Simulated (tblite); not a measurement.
AlF3: geometry relaxation

System: AlF3 (Aluminum trifluoride), SMILES [F][Al]([F])[F].
Method: GFN2-xTB geometry optimisation, gas phase (tblite 0.8.0).

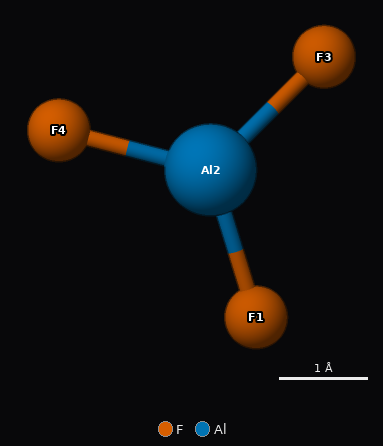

*The starting structure (ball-and-stick view, seen on its broad side; atoms are numbered from 1 in the order of the input). Sticks mark near contacts.*

Bond lengths as drawn: Al–F 1.80 to 1.86 Å.

**The input**
```
{"job": {"xc": "GFN2-xTB", "basis": "xTB", "kind": "relax"}, "charge": 0, "multiplicity": 1}
F     -0.914300    -1.518000    -0.081400
Al    -0.021900     0.027900     0.169300
F      1.819400    -0.093300    -0.065300
F     -0.842300     1.602600    -0.114000
```

The first line tells a small driver script what to run in tblite; the rest is the geometry in Å.

Machine: 1 CPU thread, shared host.

Launch command:
```bash
OMP_NUM_THREADS=1 python <driver script> task.json out
```

**The program's output**
```
step      E/eV     max force
  0    -420.68846    3.077
  1    -421.08339    2.744
  2    -421.71534    2.481
  3    -421.79834    0.726
  4    -421.82095    0.394
  5    -421.82493    0.263
  6    -421.82849    0.249
  7    -421.83205    0.151
  8    -421.83252    0.056
  9    -421.83263    0.034
 10    -421.83271    0.041
 11    -421.83287    0.057
 12    -421.83303    0.053
 13    -421.83312    0.025
 14    -421.83313    0.004
 15    -421.83313    0.000
```

**Trajectory as extended XYZ (Å, eV, eV/Å), 12 frames, from step=0 to step=15**
```
4
Properties=species:S:1:pos:R:3:forces:R:3 step=0 energy=-420.68846
F    -0.9143   -1.5180   -0.0814    1.2630   2.3000   0.7220
Al   -0.0219    0.0279    0.1693    0.5220  -0.2430  -2.2160
F     1.8194   -0.0933   -0.0653   -2.9820   0.2470   0.7190
F    -0.8423    1.6026   -0.1140    1.1970  -2.3050   0.7750
4
Properties=species:S:1:pos:R:3:forces:R:3 step=1 energy=-421.08339
F    -0.8963   -1.4852   -0.0711    1.0950   1.9850   0.5920
Al   -0.0144    0.0244    0.1376    0.5110  -0.1840  -1.8330
F     1.7768   -0.0898   -0.0550   -2.6680   0.2240   0.5990
F    -0.8252    1.5697   -0.1029    1.0620  -2.0250   0.6420
4
Properties=species:S:1:pos:R:3:forces:R:3 step=2 energy=-421.71534
F    -0.8165   -1.3404   -0.0279   -0.7290  -1.1150   0.0500
Al    0.0228    0.0110    0.0039   -1.4420   0.5510  -0.1550
F     1.5823   -0.0735   -0.0114    2.4790  -0.0690   0.0540
F    -0.7478    1.4220   -0.0561   -0.3080   0.6330   0.0500
4
Properties=species:S:1:pos:R:3:forces:R:3 step=4 energy=-421.82095
F    -0.8377   -1.3757   -0.0334   -0.0750  -0.0340   0.1130
Al    0.0050    0.0181    0.0209    0.1700  -0.0790  -0.3460
F     1.6371   -0.0761   -0.0168   -0.0870   0.0670   0.1180
F    -0.7635    1.4527   -0.0621   -0.0070   0.0460   0.1150
4
Properties=species:S:1:pos:R:3:forces:R:3 step=5 energy=-421.82493
F    -0.8374   -1.3730   -0.0300   -0.1050  -0.0940   0.0860
Al    0.0083    0.0166    0.0105   -0.0350  -0.0310  -0.2590
F     1.6317   -0.0744   -0.0133    0.1620   0.0490   0.0870
F    -0.7616    1.4499   -0.0587   -0.0210   0.0760   0.0870
4
Properties=species:S:1:pos:R:3:forces:R:3 step=6 energy=-421.82849
F    -0.8392   -1.3729   -0.0257   -0.1000  -0.0970   0.0520
Al    0.0099    0.0149   -0.0025   -0.1240  -0.0060  -0.1590
F     1.6308   -0.0721   -0.0089    0.2400   0.0390   0.0540
F    -0.7606    1.4491   -0.0543   -0.0160   0.0640   0.0530
4
Properties=species:S:1:pos:R:3:forces:R:3 step=8 energy=-421.83252
F    -0.8460   -1.3765   -0.0182   -0.0350  -0.0110  -0.0070
Al    0.0094    0.0118   -0.0256   -0.0280  -0.0120   0.0210
F     1.6373   -0.0670   -0.0011    0.0450   0.0330  -0.0070
F    -0.7598    1.4507   -0.0465    0.0180  -0.0090  -0.0070
4
Properties=species:S:1:pos:R:3:forces:R:3 step=9 energy=-421.83263
F    -0.8470   -1.3771   -0.0184   -0.0250   0.0030  -0.0060
Al    0.0090    0.0115   -0.0249    0.0080  -0.0200   0.0160
F     1.6386   -0.0663   -0.0013   -0.0030   0.0330  -0.0060
F    -0.7596    1.4510   -0.0468    0.0200  -0.0160  -0.0050
4
Properties=species:S:1:pos:R:3:forces:R:3 step=10 energy=-421.83271
F    -0.8481   -1.3775   -0.0187   -0.0190   0.0100  -0.0030
Al    0.0088    0.0110   -0.0241    0.0250  -0.0220   0.0100
F     1.6394   -0.0653   -0.0016   -0.0260   0.0310  -0.0040
F    -0.7592    1.4509   -0.0470    0.0200  -0.0190  -0.0030
4
Properties=species:S:1:pos:R:3:forces:R:3 step=12 energy=-421.83303
F    -0.8544   -1.3780   -0.0195    0.0020   0.0170   0.0020
Al    0.0093    0.0068   -0.0219    0.0400  -0.0150  -0.0070
F     1.6413   -0.0580   -0.0024   -0.0520   0.0110   0.0020
F    -0.7552    1.4483   -0.0477    0.0100  -0.0130   0.0030
4
Properties=species:S:1:pos:R:3:forces:R:3 step=13 energy=-421.83312
F    -0.8567   -1.3776   -0.0194    0.0040   0.0080   0.0020
Al    0.0099    0.0049   -0.0221    0.0180  -0.0050  -0.0050
F     1.6410   -0.0550   -0.0023   -0.0250   0.0010   0.0020
F    -0.7534    1.4467   -0.0475    0.0020  -0.0040   0.0020
4
Properties=species:S:1:pos:R:3:forces:R:3 step=15 energy=-421.83313
F    -0.8566   -1.3773   -0.0192    0.0000   0.0000   0.0000
Al    0.0102    0.0047   -0.0228    0.0000   0.0000   0.0000
F     1.6404   -0.0547   -0.0021    0.0000   0.0000   0.0000
F    -0.7531    1.4463   -0.0473    0.0000   0.0000   0.0000
```

**Summary**

- outcome: converged
- total energy: −421.8331 eV
- peak memory: 0.18 GiB

The GFN2-xTB geometry optimisation behind this (4 atoms in its input) needed 0.1 s of wall time on one thread of Intel Xeon Platinum 8259CL. The machine was shared with other jobs, which can slow a run.
